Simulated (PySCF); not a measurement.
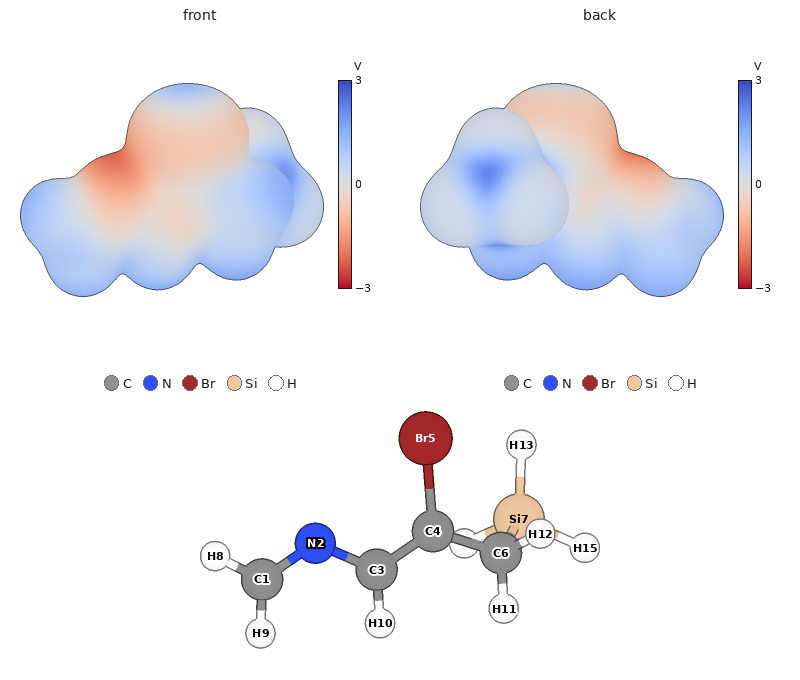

*C4H8BrNSi. The molecular electrostatic potential painted on the density surface at 0.004 e/bohr³, seen from the front and from behind; red is negative and blue positive. The bare structure is drawn below in the same view.*

Geometry: GFN2-xTB.

Method: PBE0/def2-SVPD, SCF density, gas phase in PySCF 2.14.0.

```yaml
atoms:
  - { symbol: C, position_ang: [3.2517, -0.1807, -0.5969] }
  - { symbol: N, position_ang: [2.1601, -0.7034, -0.2410] }
  - { symbol: C, position_ang: [1.1198, 0.0634, 0.2067] }
  - { symbol: C, position_ang: [-0.0365, -0.4946, 0.5861] }
  - { symbol: Br, position_ang: [-0.2034, -2.3815, 0.4732] }
  - { symbol: C, position_ang: [-1.2420, 0.2249, 1.0313] }
  - { symbol: Si, position_ang: [-2.5506, 0.3029, -0.3774] }
  - { symbol: H, position_ang: [4.0394, -0.8308, -0.9428] }
  - { symbol: H, position_ang: [3.4538, 0.8960, -0.5774] }
  - { symbol: H, position_ang: [1.2287, 1.1505, 0.2633] }
  - { symbol: H, position_ang: [-0.9695, 1.2357, 1.3376] }
  - { symbol: H, position_ang: [-1.6877, -0.2795, 1.8893] }
  - { symbol: H, position_ang: [-2.9996, -1.0486, -0.6938] }
  - { symbol: H, position_ang: [-1.9175, 0.9346, -1.5360] }
  - { symbol: H, position_ang: [-3.6511, 1.1191, 0.1335] }
```

Question: Describe the electrostatic potential map.

Answer: The most negative region (about −2.0 V) lies over N2, the most positive (about +1.9 V) over Si7. Br5 shows a σ-hole: about +1.1 V at the tip opposite its bond, against about −0.7 V on its flanks. N2 is a likely acceptor of a hydrogen bond.

Question: What dipole moment does the calculation give?

Answer: Its dipole moment is 2.63 D.

Run time: the TDDFT PBE0/def2-SVPD run behind this (15 atoms in its input) needed 1.7 min of wall time on one thread of Arm Neoverse N1, with a peak memory of 0.87 GiB. The host was shared with other jobs.
